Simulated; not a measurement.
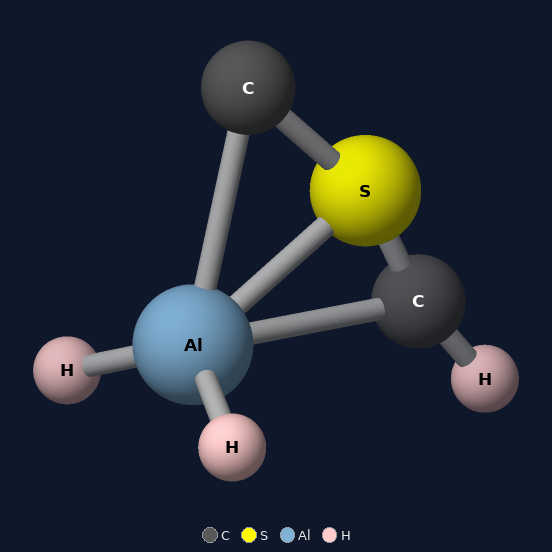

Starting geometry of the run.

Input file:

```yaml
crystal:
  periodic: [false, false, false]
  atoms:
    - {symbol: C, position_ang: [0.815800, 0.758654, 0.794146]}
    - {symbol: C, position_ang: [0.268466, -2.010719, 0.472925]}
    - {symbol: S, position_ang: [0.750823, -0.469031, 0.840163]}
    - {symbol: Al, position_ang: [-0.680568, -0.207928, -0.702318]}
    - {symbol: H, position_ang: [1.044845, 1.790243, 0.940572]}
    - {symbol: H, position_ang: [-2.128135, 0.160175, -0.203001]}
    - {symbol: H, position_ang: [-0.071231, -0.021393, -2.142488]}
basis:
  gaussian: {orbitals: def2-SVP}
hamiltonian: {xc: pbe, dispersion: d4}
relax: {f_tol: 0.03, max_steps: 250}
```

It was started with:

```sh
dft run in.yaml --threads 2 --pin off --events-out ev --progress --plain --max-ram 4352MiB
```

What the program printed (its end):

```
888 factors; their error is unknown
mean field -19530.80422490 eV, -717.7438168106 hartree, gradient 2.2e-5 eV, S^2 0.000000; 1 other end points of the search recorded, 0 dependent functions left out
the calculation of the forces begins
reference -19530.80426351 eV, -717.7438182295 hartree; 22, 22 occupied and 57, 57 virtual orbitals, 888 factors
Total energy: -19530.94933682 eV, -717.7491495753 hartree
Atom 0 at     2.127040     1.217433     1.542821 Å, force    -0.003773    -0.002745    -0.014510 eV/Å
Atom 1 at     0.057362    -0.039408    -0.297809 Å, force     0.005385    -0.003789     0.006218 eV/Å
Atom 2 at     0.780550     0.560722     0.948937 Å, force     0.000693     0.003611    -0.007453 eV/Å
Atom 3 at    -1.303406    -0.854409    -1.329767 Å, force    -0.000653    -0.004787     0.004269 eV/Å
Atom 4 at     1.998181     1.464398     2.618901 Å, force    -0.000534     0.001875     0.015115 eV/Å
Atom 5 at    -2.695955    -1.189742    -0.625836 Å, force     0.003879     0.002650    -0.007351 eV/Å
Atom 6 at    -0.963771    -1.158994    -2.857249 Å, force    -0.004997     0.003185     0.003713 eV/Å
Dipole moment:    -0.221166    -0.018119     0.240863 e Å
```

Time and hardware: the calculation behind this (7 atoms in its input) took 27 s on 2 threads of Arm Neoverse V2. The host was shared, so the time is rough. The program was a development build.
